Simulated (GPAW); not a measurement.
Consider zinc-blende (ZnS)1-x(CdS)x, x = 0.75.

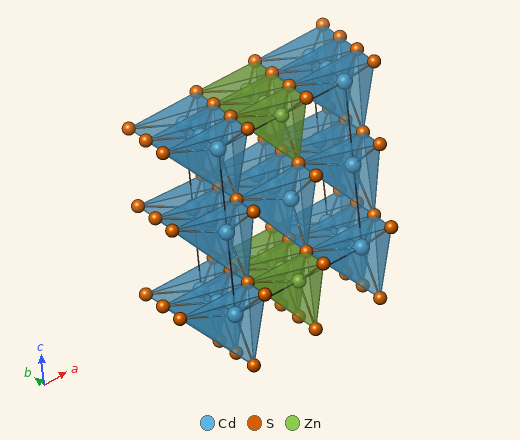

The structure (cadmium blue, sulfur orange, zinc green). Some periodic images of atoms are drawn too.

```xyz
16
Lattice="0.0000 5.7175 5.7175 5.7175 0.0000 5.7175 5.7175 5.7175 0.0000" Properties=species:S:1:pos:R:3 pbc="T T T"
Cd    0.0143    5.7095    5.6954
S     1.3526    1.4983    1.4954
Cd    2.8648    8.5448    5.7134
S     4.2791    4.2909    1.4301
Cd    2.8824    5.7214    8.5479
S     4.2183    1.5030    4.3571
Cd    5.7189    8.5649    8.5767
S     7.1587    4.2925    4.2860
Zn    5.7139    2.8585    8.5669
S     1.4234    4.1352    4.2863
Cd    8.5367    5.7152    8.5916
S     4.3582    7.2120    4.2002
Zn    2.8616    2.8574    5.7139
S     4.2900    4.1453    7.1383
Cd    5.6995    5.7179    5.7254
S     7.2135    7.2237    7.0666
```

Absorber: atom 2, with 1 Zn at 2.35 Å, 1 Cd at 2.51 Å and 2 Cd at 2.52 Å (distorted tetrahedral). Method: GPAW, PBE, excited-electron core hole (neutral cell), 16-atom cell with 8.1 Å between holes, 4×4×4 k points, dipole transitions, Gaussian full width 0.9 eV up to 4 eV, rising linearly to 3.5 eV at 25 eV.

Question: Where do the maxima of the S K edge fall?

Main maxima up to 24 eV above the zero (height): 3.1 eV (1.95), 6.3 eV (1.81) and 14.4 eV (1.29). A K edge sees empty p states on the absorber. The total-energy difference is 2483.77 eV. One term is added: -16.94 eV, since the hole is spin-paired here and a spin-polarised one costs that much less in the free atom (computed apart). The photon energy is then 2466.83 eV. The functional leaves an error of a few eV in such absolute values.

The S K spectrum (energy from the bottom of the conduction band, which holds the excited electron; intensity scaled to a mean of 1 over the first 20 eV):

| E (eV) | isotropic | ε ∥ x | ε ∥ y |
| --- | --- | --- | --- |
| -2.0 | 0.00 | 0.00 | 0.00 |
| -0.5 | 0.00 | 0.00 | 0.00 |
| 1.0 | 0.24 | 0.25 | 0.23 |
| 2.5 | 1.71 | 1.71 | 1.74 |
| 4.0 | 1.61 | 1.63 | 1.60 |
| 5.5 | 1.31 | 1.33 | 1.28 |
| 7.0 | 1.38 | 1.38 | 1.37 |
| 8.5 | 0.91 | 0.92 | 0.91 |
| 10.0 | 0.54 | 0.54 | 0.53 |
| 11.5 | 0.56 | 0.56 | 0.55 |
| 13.0 | 1.01 | 1.01 | 1.02 |
| 14.5 | 1.29 | 1.28 | 1.31 |
| 16.0 | 1.03 | 1.03 | 1.04 |
| 17.5 | 0.76 | 0.76 | 0.75 |
| 19.0 | 0.69 | 0.69 | 0.68 |
| 20.5 | 0.76 | 0.76 | 0.76 |
| 22.0 | 0.83 | 0.83 | 0.84 |
| 23.5 | 0.95 | 0.95 | 0.96 |
| 25.0 | 1.15 | 1.15 | 1.15 |
| 26.5 | 1.20 | 1.20 | 1.19 |
| 28.0 | 1.07 | 1.08 | 1.06 |

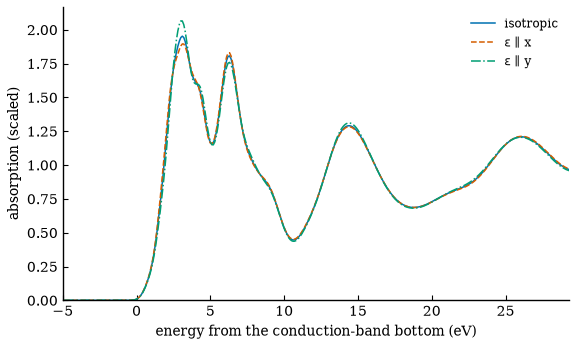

The S K edge.

The mesh is coarse (0.24 Å⁻¹ between points), so small maxima may be mesh ripples.

Wall times of the underlying runs (GPAW, PBE, ZnCd3S4, 16 atoms, k-mesh 3×3×3, cutoff 400 eV), all on 4 MPI ranks of Arm Neoverse V1, shared host:

| run | spectrum's k-mesh | empty bands | core hole | wall time |
| --- | --- | --- | --- | --- |
| SCF | – | – | – | 88 s |
| core-level spectrum | 4×4×4 | 191 | XCH | 10 min |

[Banner, clock and machine lines of the logs are left out without a mark of their own.]

[Logs are printed without paths, hosts, clocks, repeated set-up lines and the standing remarks that a program may print on its own settings, such as how far it seeks lower states.]

[Hosts, paths, dates, database ids (printed as entryN), source tags and the programs' standing remarks are cut or masked in the printed files.]

[Lists of maxima count a maximum above −3 eV only where it reaches 4 % of the highest in the window and stands out from its surroundings by 2 % of it (1.5 % where it reaches 55 %); shoulders and weaker maxima are passed over, and of the rest the first, up to two pre-edge ones and the few strongest are named.]
